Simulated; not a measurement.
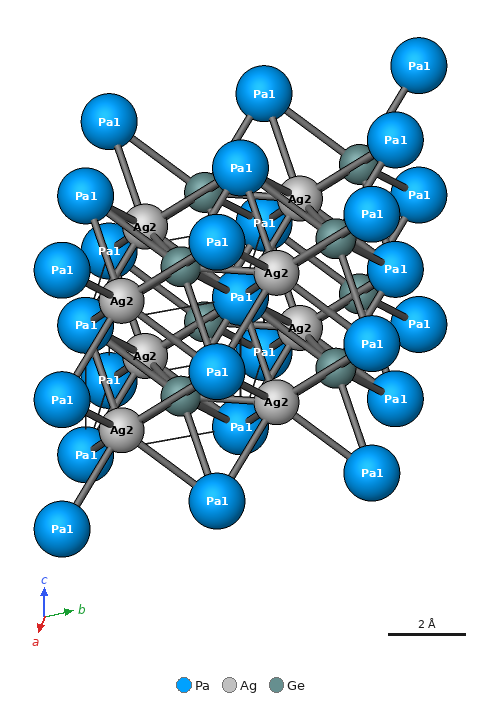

The structure (ball-and-stick view of the cell of the calculation, repeated 2 × 2 × 2, seen at an oblique angle; atoms are numbered from 1 in the order of the input). Near neighbours in the crystal (not all of them lie inside the picture): Pa has 6 Ag at 3.14 Å and 6 Ge at 3.14 Å; Ag has 3 Ge at 2.51 Å and 6 Pa at 3.14 Å; Ge has 3 Ag at 2.51 Å and 6 Pa at 3.14 Å.

# PaAgGe: single-point calculation

System: PaAgGe (3 atoms in the cell).
Method: DFT, PBEsol, plane waves, PAW, spin-polarised.

The structure was built on a prototype by a generator; it need not be a known phase. Figures and captions count atoms from 1; the log counts them from 0 in places.

## Input
```yaml
crystal:
  lattice:
    - [4.340890772428, 0.0, 0.0]
    - [-2.170445386214, 3.759321683976, 0.0]
    - [0.0, 0.0, 3.7686318412]
  atoms:
    - { symbol: Pa, position: [0.0, 0.0, 0.0], spin: 2.0 }
    - { symbol: Ag, position: [0.6666666666667, 0.3333333333333, 0.5] }
    - { symbol: Ge, position: [0.3333333333333, 0.6666666666667, 0.5] }
basis:
  ecutwfc: 420
  ecutrho_ratio: 4
kpoints:
  mp_grid: { grid: [3, 3, 3] }
hamiltonian:
  xc: pbesol
scf:
  occupations: { method: gaussian, width: 0.05 }
output:
  forces: true
  stress: true
  write_density: true
  write_potential: true
  elf: true
  volumetric_format: npy
magnetization:
  spin_polarized: true
```

Launch command:
```bash
dft run input.yaml --threads 4 --pin off --max-ram 4096MiB --backend cpu --events-out ev --progress --plain --runs-dir out
```

## What the program printed
```
band count auto-derived: 33 (N_el = 46.0; filled up to band 23; 29 by the electrons, moments and atoms)
Engine: dft, aarch64-unknown-linux-gnu
Pseudopotentials: kind: paw
Pseudopotential: Pa, paw, valence charge 13, recommended cutoff 420 eV (normal), Pa.paw
Pseudopotential: Ag, paw, valence charge 19, recommended cutoff 420 eV (normal), Ag.paw
Pseudopotential: Ge, paw, valence charge 14, recommended cutoff 420 eV (normal), Ge.paw
Functional definition: PBEsol
  exchange = pbesol_x
  correlation = pbesol_c
Crystal: 3 atoms, lattice volume = 61.500 Å³
Basis set: ecut = 420 eV, 1195 PW (Γ), exchange–correlation on 60×60×54 points (8 copies of the dense FFT grid, shifted against one another)
Bands: 33, of which v1, the nominal top of the filled ones, is band 23 counted from 1 (22 counted from 0)
Symmetry: 12 space group operations
Space group: P-6m2 (ITA 187), of the structure as read, at distance tolerance 3.9e-5 Å
Magnetic group: BNS 187.209 (UNI 1439), of the structure as read, at distance tolerance 3.9e-5 Å
k-points: 6 of 27 (time reversal used)
Non-local potential: Pa, projectors of the file, l = 0: 3, l = 1: 2, l = 2: 2, l = 3: 3
Non-local potential: Ag, projectors of the file, l = 0: 3, l = 1: 2, l = 2: 2, l = 3: 1
Non-local potential: Ge, projectors of the file, l = 0: 2, l = 1: 2, l = 2: 3, l = 3: 1
PAW form: soft (Blöchl's): semilocal exchange-correlation on the pseudo side does not see the compensation charge
PAW frozen core: Pa, regenerated for the run's functional, and the local potential with it (the file was generated under x = pbe(κ = 0.804, μ = 0.2195149727645171), c = pbe(β = 0.06672455060314922))
PAW frozen core: Ag, regenerated for the run's functional, and the local potential with it (the file was generated under x = pbe(κ = 0.804, μ = 0.2195149727645171), c = pbe(β = 0.06672455060314922))
PAW frozen core: Ge, regenerated for the run's functional, and the local potential with it (the file was generated under x = pbe(κ = 0.804, μ = 0.2195149727645171), c = pbe(β = 0.06672455060314922))
PAW one-centre angular grid: Pa, 590 points (default); XC on 64 Gauss nodes
PAW one-centre angular grid: Ag, 590 points (default); XC on 64 Gauss nodes
PAW one-centre angular grid: Ge, 590 points (default); XC on 64 Gauss nodes
Initial density: superposition of atomic densities (chi_scale 0.1, normalization cell)
Starting moments: Σ|m| = 2 μB on 1 of 3 sites
Initial wavefunctions: pseudopotential atomic-orbital guess
Functional: x = pbesol(κ = 0.804, μ = 0.12345679012345678), c = pbesol(β = 0.046)
SCF iter   1: F=—  HF=-25245.029667 eV  |F-HF|=—  |Δ(HF+E_count)|=         —  Δρ=7.23e-2 (↑7.23e-2 ↓6.09e-2)  dr2=9.69e0  dr2_m=8.06e-1  M=0.148 μB ∫|m|=0.366 μB  β_m=0.30  ethr=3.10e-3  ⟨swp⟩=5.2  Hψ=1364  notcnv=0
Mixer restart at iter 1: flushing history
preconditioner: auto → Resta (q_TF=auto, 2.599 Å⁻¹)  ε∞=5.3  [insulator: Δε(μ)=0.185 eV  Ē_g=13.657 eV  σ=0.050 eV  W_gap=0.50  n_scr=20 (ndim 8)  ℏωp=28.4 eV  f_vac=0.000  D(μ)=2.91/eV (n_scr^D=26)  ε∞_Penn≈5.3]
spin=Collinear: Resta preconditioning applied to the charge; magnetization (m = ρ↑ − ρ↓) channel mixes plain (no charge-response kernel on spin).
SCF iter   2: F=—  HF=-25243.372392 eV  |F-HF|=—  |Δ(HF+E_count)|=    1.66e0  Δρ=3.72e-2 (↑3.72e-2 ↓2.48e-2)  dr2=8.85e-1  dr2_m=4.06e-1  M=0.148 μB ∫|m|=0.276 μB  β_m=0.37  ethr=3.10e-3  ⟨swp⟩=2.0  Hψ=850  notcnv=0  defer=26
SCF iter   3: F=—  HF=-25243.179900 eV  |F-HF|=—  |Δ(HF+E_count)|=   1.92e-1  Δρ=1.99e-2 (↑1.99e-2 ↓1.32e-2)  dr2=1.81e-1  dr2_m=1.19e-1  M=0.140 μB ∫|m|=0.218 μB  β_m=0.58  ethr=1.92e-3  ⟨swp⟩=2.0  Hψ=577  notcnv=0  defer=28
SCF iter   4: F=—  HF=-25243.129288 eV  |F-HF|=—  |Δ(HF+E_count)|=   5.06e-2  Δρ=3.06e-3 (↑2.56e-3 ↓3.06e-3)  dr2=7.44e-3  dr2_m=2.26e-3  M=0.055 μB ∫|m|=0.081 μB  β_m=0.79  ethr=3.92e-4  ⟨swp⟩=2.4  Hψ=698  notcnv=0  defer=28
SCF iter   5: F=—  HF=-25243.135605 eV  |F-HF|=—  |Δ(HF+E_count)|=   6.32e-3  Δρ=1.01e-3 (↑5.18e-4 ↓1.01e-3)  dr2=1.19e-3  dr2_m=8.88e-5  M=0.021 μB ∫|m|=0.029 μB  β_m=0.89  ethr=1.62e-5  ⟨swp⟩=2.0  Hψ=774  notcnv=0  defer=28
SCF iter   6: F=—  HF=-25243.138052 eV  |F-HF|=—  |Δ(HF+E_count)|=   2.45e-3  Δρ=7.19e-4 (↑3.77e-4 ↓7.19e-4)  dr2=8.11e-4  dr2_m=4.37e-5  M=0.010 μB ∫|m|=0.013 μB  β_m=0.84  ethr=2.59e-6  ⟨swp⟩=2.0  Hψ=712  notcnv=0  defer=28
SCF iter   7: F=—  HF=-25243.138469 eV  |F-HF|=—  |Δ(HF+E_count)|=   4.17e-4  Δρ=3.82e-4 (↑1.62e-4 ↓3.82e-4)  dr2=1.49e-4  dr2_m=2.46e-5  M=0.006 μB ∫|m|=0.007 μB  β_m=0.89  ethr=1.76e-6  ⟨swp⟩=2.0  Hψ=714  notcnv=0  defer=28
SCF iter   8: F=—  HF=-25243.138584 eV  |F-HF|=—  |Δ(HF+E_count)|=   1.16e-4  Δρ=6.25e-5 (↑6.25e-5 ↓6.03e-5)  dr2=6.67e-6  dr2_m=2.84e-7  M=-0.001 μB ∫|m|=0.001 μB  β_m=0.94  ethr=3.25e-7  ⟨swp⟩=2.0  Hψ=700  notcnv=0  defer=28
SCF iter   9: F=—  HF=-25243.138601 eV  |F-HF|=—  |Δ(HF+E_count)|=   1.64e-5  Δρ=2.39e-5 (↑2.27e-5 ↓2.39e-5)  dr2=3.86e-7  dr2_m=2.19e-7  M=0.001 μB ∫|m|=0.001 μB  β_m=0.97  ethr=1.45e-8  ⟨swp⟩=2.0  Hψ=628  notcnv=0  defer=28
SCF iter  10: F=—  HF=-25243.138601 eV  |F-HF|=—  |Δ(HF+E_count)|=   5.23e-8  Δρ=8.59e-6 (↑8.59e-6 ↓5.82e-6)  dr2=9.58e-8  dr2_m=5.24e-9  M=0.000 μB ∫|m|=0.000 μB  β_m=0.99  ethr=8.38e-10  ⟨swp⟩=2.0  Hψ=662  notcnv=0  defer=28
SCF iter  11: F=—  HF=-25243.138601 eV  |F-HF|=—  |Δ(HF+E_count)|=   5.53e-8  Δρ=3.97e-6 (↑3.97e-6 ↓1.38e-6)  dr2=1.13e-8  dr2_m=3.13e-9  M=0.000 μB ∫|m|=0.000 μB  β_m=0.99  ethr=2.08e-10  ⟨swp⟩=2.0  Hψ=662  notcnv=0  defer=28
iter 12 did not close the SCF: its close was put off for a magnetic moment that had not settled (scf_convergence_deferred on its scf_iter line)
SCF iter  12: F=-25243.138601 eV  HF=-25243.138601 eV  |F-HF|=7.49e-10  |Δ(HF+E_count)|=   1.71e-8  Δρ=8.14e-7 (↑3.52e-7 ↓8.14e-7)  dr2=8.25e-10  dr2_m=9.59e-11  M=0.000 μB ∫|m|=0.000 μB  β_m=1.00  ethr=2.45e-11  ⟨swp⟩=11.0  Hψ=2335  notcnv=0
SCF iter  13: F=-25243.138601 eV  HF=-25243.138601 eV  |F-HF|=2.18e-11  |Δ(HF+E_count)|=  1.46e-11  Δρ=1.35e-7 (↑1.13e-7 ↓1.35e-7)  dr2=2.07e-11  dr2_m=3.40e-12  M=0.000 μB ∫|m|=0.000 μB  ethr=1.79e-12  ⟨swp⟩=4.4  Hψ=1741  notcnv=0
SCF 1 converged in 13 iterations: F = -25243.138601 eV  dr2 = 2.07e-11
  greatest PAW one-centre occupation: 1.001 electrons in one spin orbital (limit 2), on the Ag atom at site 1 (counted from 0), in its partial waves of l = 0
```

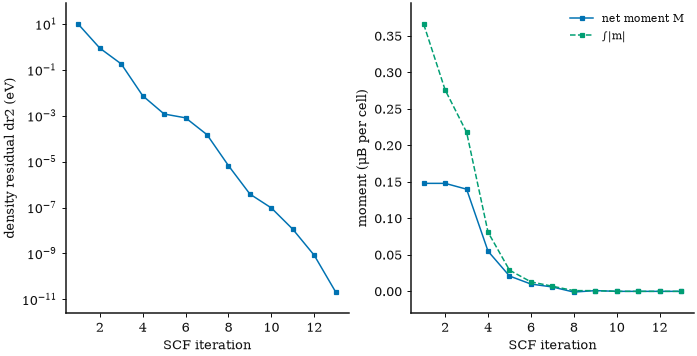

Convergence of the self-consistent field: density residual dr2 and magnetic moment against the SCF iteration. The residual falls at every step. The net moment goes from 0.1 to 0.0 μB per cell, and ∫|m| falls to zero.

```
WARN: the starting moments were not kept: the SCF closed with an absolute magnetisation of 6.6e-6 μB, where they sum to 2 μB in size (1 site). That is at most 0.1 of that sum. Measured as dr2_m measures the in/out step, that magnetisation stands 1.4e-11 eV from none, at or under the dr2_threshold of 1.0e-7 eV: it is no larger than a step whose dr2_m would equal this threshold. The system may hold no moment; this SCF shows only that its start led to no more than that. To try another start: raise the starting moments (crystal.atoms[].spin, magnetization.per_species, magnetization.initial_magnetization, or on a non-collinear deck that types none of these the spinor_matrix: blocks that start its atoms; where the total moment is fixed, keep their sum and leave initial_magnetization as it is; typed ones take the place of any that the run laid by itself, positive ones on a crystal's lanthanoids without a Hubbard term where scf.initial_density.shell_occupations: [] is typed) or, if the notice of its spin-set hold's release reads "site moments contracting" or "site moments show no strong build", lengthen the hold (scf.mixing.spin_hold: { on: { confirm: 4 } }). Each may lead to a state that holds a moment. A second SCF, from the converged charge density, with the starting moments and any scf.initial_density.shell_occupations laid on it anew, would have followed, and was not run: the deck does not ask for one (magnetization.retry_lost_moments is false, the default). To let it run, set magnetization.retry_lost_moments: true and run the deck again, where that key's refused combinations let it; where memory then withholds it, that run's warning says so.
SCF converged after 13 iterations
Magnetization: 0.0000 μB (23.0000 up, 23.0000 down)
Absolute magnetization: 0.0000 μB (∫|ρ↑−ρ↓|, with the PAW one-centre terms)
Spin contamination: 0.0000 ħ² per cell (⟨S²⟩ above its minimum at these occupations)
Per-site moments (μB) at R_I (Å): [(4.380620151664983e-6, 1.2934198730704474), (-2.411583158344151e-7, 1.0338134630934142), (-3.1108220382927273e-7, 1.0338134630934142)]
Free energy (F): -25243.138601 eV
Harris-Foulkes:  -25243.138601 eV  (|F-HF|=2.18e-11)
Internal energy: -25243.135747 eV  (E = F + TS)
E sigma→0 (E₀):  -25243.137174 eV
Entropy (-TS):   -0.002854 eV (-0.951 meV/atom)
Fermi energy:    16.570867 eV
--- Per-component energies (eV) ---
  E_band       = -296.196540
  E_kinetic    = 886.673030
  E_local      = -5287.014172  (includes V_loc(G=0)·N_el)
  E_nonlocal   = 691.243601
  E_hartree    = 2358.241877
  E_xc         = -494.386721
  E_vxc        = -480.130096  (∫ρ·V_xc dr)
  E_paw        = -18091.911386  (= ΣΔE_a)
  E_vpaw       = -823.453001  (= ΣTr[D̂ρ^β])
  E_aug_tail   = 0.000601  (compensation charges beyond the density's cutoff)
  E_ewald      = -5307.381016
  E_core_change = 1.398438  (= ΣΔE_core)
  E_smearing   = -0.002854  (= −TS)
  E_closure    = -0.000000  (closes the sum)
  Σ components = -25243.138601   (vs F -25243.138601, Δ=0.00e0)
--- Forces (eV/Å), atoms counted from 1 ---
  atom   1  Pa     0.00000000    -0.00000000     0.00000000
  atom   2  Ag     0.00000000     0.00000000     0.00000000
  atom   3  Ge    -0.00000000    -0.00000000     0.00000000
  max |Σ_I F_I| component: 1.62e-16 eV/Å
--- Stress (GPa, compression-positive) ---
       -0.558839       0.000000      -0.000000
        0.000000      -0.558839      -0.000000
       -0.000000      -0.000000       1.121759
  P = ⅓ Tr σ = 0.0014 GPa (0.014 kbar)
--- Band table (eV; the first three rows and the last of 12) ---
  k-point 0 ↑: bands = ["-76.6046", "-40.1403", "-40.1403", "-39.9634", "-25.8898", "-7.6252", "-7.6252", "-7.5659", "-7.5659", "-7.5556", "-2.2270", "-2.2270", "-2.0512", "5.9877", "10.1591", "10.1591", "10.5974", "10.9597", "10.9597", "15.0839", "15.0839", "15.2701", "16.2014", "16.5599", "16.8188", "16.8188", "17.1593", "17.1593", "17.3146", "18.9926", "19.1957", "19.9727", "19.9727"]
  k-point 1 ↑: bands = ["-76.6045", "-40.1402", "-40.1402", "-39.9653", "-25.8661", "-7.6227", "-7.6227", "-7.5712", "-7.5712", "-7.5487", "-2.7161", "-2.1568", "-2.1568", "7.2701", "9.9279", "9.9279", "10.8421", "10.8421", "11.1677", "13.2427", "15.6423", "15.6423", "16.2300", "16.7306", "16.9647", "16.9647", "17.3273", "17.5770", "17.5770", "18.0070", "18.0070", "19.3127", "20.7790"]
  k-point 2 ↑: bands = ["-76.6046", "-40.1408", "-40.1404", "-39.9633", "-25.8825", "-7.6267", "-7.6243", "-7.5691", "-7.5663", "-7.5532", "-2.5201", "-2.2825", "-2.0246", "7.1056", "9.9532", "10.4812", "10.8611", "10.9229", "10.9620", "12.6891", "15.1267", "15.6975", "16.0759", "16.7059", "16.8451", "16.9719", "17.0652", "17.1692", "17.6963", "17.6973", "19.6214", "20.0279", "20.1981"]
  k-point 5 ↓: bands = ["-76.6045", "-40.1406", "-40.1405", "-39.9652", "-25.8573", "-7.6300", "-7.6241", "-7.5744", "-7.5691", "-7.5440", "-2.5784", "-2.4068", "-2.3455", "7.5058", "10.5276", "10.7335", "10.8195", "10.8269", "11.4974", "12.2603", "14.3495", "14.7258", "16.2212", "16.7513", "16.8006", "17.0176", "17.0640", "17.2018", "17.3827", "17.4457", "19.9868", "20.8187", "21.4495"]
```

## File rho_z.tsv
```
# z_ang	rho[e/angstrom^3]	rho_spin[e/angstrom^3]
# format = dft-planar-average/11
# lattice	4.340890772	0.000000000	0.000000000
# lattice	-2.170445386	3.759321684	0.000000000
# lattice	0.000000000	0.000000000	3.768631841
# sites	3
# site	91	0.000000000	0.000000000	0.000000000
# site	47	2.170445386	1.253107228	1.884315921
# site	32	0.000000000	2.506214456	1.884315921
0.000000	4.742916e-1	2.765598e-7
0.139579	4.686507e-1	2.444962e-7
0.279158	4.531567e-1	1.890360e-7
0.418737	4.290109e-1	1.701118e-7
0.558316	3.969053e-1	1.816917e-7
0.697895	3.605893e-1	1.731415e-7
0.837474	3.330184e-1	1.247122e-7
0.977053	3.331148e-1	6.431268e-8
1.116632	3.899082e-1	2.163158e-8
1.256211	5.388194e-1	-2.084639e-9
1.395790	8.128860e-1	-1.424628e-8
1.535369	1.246814e0	-1.850562e-8
1.674947	1.816507e0	-2.038925e-8
1.814526	2.281105e0	-2.205429e-8
1.954105	2.281105e0	-2.205429e-8
2.093684	1.816507e0	-2.038925e-8
2.233263	1.246814e0	-1.850562e-8
2.372842	8.128860e-1	-1.424628e-8
2.512421	5.388194e-1	-2.084639e-9
2.652000	3.899082e-1	2.163158e-8
2.791579	3.331148e-1	6.431268e-8
2.931158	3.330184e-1	1.247122e-7
3.070737	3.605893e-1	1.731415e-7
3.210316	3.969053e-1	1.816917e-7
3.349895	4.290109e-1	1.701118e-7
3.489474	4.531567e-1	1.890360e-7
3.629053	4.686507e-1	2.444962e-7
```

## File v_z.tsv
```
# z_ang	v_es[eV]	v_tot_up[eV]	v_tot_dn[eV]
# format = dft-planar-average/11
# xc	pbesol
# density_cutoff_ev	1680
# datasets	Pa=:simpson_from_first_knot:soft:shift=-1210173	Ag=:simpson_from_first_knot:soft:shift=-955930	Ge=:simpson_from_first_knot:soft:shift=-1170623
# lattice	4.340890772	0.000000000	0.000000000
# lattice	-2.170445386	3.759321684	0.000000000
# lattice	0.000000000	0.000000000	3.768631841
# sites	3
# site	91	0.000000000	0.000000000	0.000000000
# site	47	2.170445386	1.253107228	1.884315921
# site	32	0.000000000	2.506214456	1.884315921
0.000000	5.144881e0	-6.441268e0	-6.441266e0
0.139579	5.424118e0	-6.124297e0	-6.124296e0
0.279158	6.220449e0	-5.215078e0	-5.215077e0
0.418737	7.407284e0	-3.855644e0	-3.855644e0
0.558316	8.812725e0	-2.252328e0	-2.252328e0
0.697895	1.022551e1	-6.780869e-1	-6.780867e-1
0.837474	1.136785e1	5.096567e-1	5.096573e-1
0.977053	1.176696e1	7.819414e-1	7.819420e-1
1.116632	1.115459e1	-1.302359e-1	-1.302354e-1
1.256211	9.813779e0	-1.930953e0	-1.930953e0
1.395790	8.233029e0	-4.097735e0	-4.097735e0
1.535369	6.762214e0	-6.152977e0	-6.152977e0
1.674947	5.625811e0	-7.735343e0	-7.735342e0
1.814526	5.007901e0	-8.588188e0	-8.588188e0
1.954105	5.007901e0	-8.588188e0	-8.588188e0
2.093684	5.625811e0	-7.735343e0	-7.735342e0
2.233263	6.762214e0	-6.152977e0	-6.152977e0
2.372842	8.233029e0	-4.097735e0	-4.097735e0
2.512421	9.813779e0	-1.930953e0	-1.930953e0
2.652000	1.115459e1	-1.302359e-1	-1.302354e-1
2.791579	1.176696e1	7.819414e-1	7.819420e-1
2.931158	1.136785e1	5.096567e-1	5.096573e-1
3.070737	1.022551e1	-6.780869e-1	-6.780867e-1
3.210316	8.812725e0	-2.252328e0	-2.252328e0
3.349895	7.407284e0	-3.855644e0	-3.855644e0
3.489474	6.220449e0	-5.215078e0	-5.215077e0
3.629053	5.424118e0	-6.124297e0	-6.124296e0
```

## Key numbers

| quantity | value |
| --- | --- |
| outcome | converged |
| space group (tolerance 0.01 Å) | P-6m2 (187) |
| electrons treated | 46 |
| free energy | −25243.1386 eV |
| Fermi energy | 16.571 eV |
| net moment of the cell | 0.00 μB |
| integrated absolute moment | 0.00 μB |
| pressure | 0.00 GPa |
| largest force (length of the vector) | under 0.001 eV/Å |
| hardware | 4 threads of Arm Neoverse N1, 16 GiB of memory available, shared host |
| wall time | 3.9 s (CPU time 12 s) |
| peak memory | 0.43 GiB |

## Remarks

Settings chosen away from the usual ones: kpoints.mp_grid.grid = [3, 3, 3]. These settings are looser than, or depart from, a standard set-up, so the numbers are not reference values for this system. Warnings of the run: some starting moments were not kept. Spin–orbit coupling is left out, which matters for Pa.
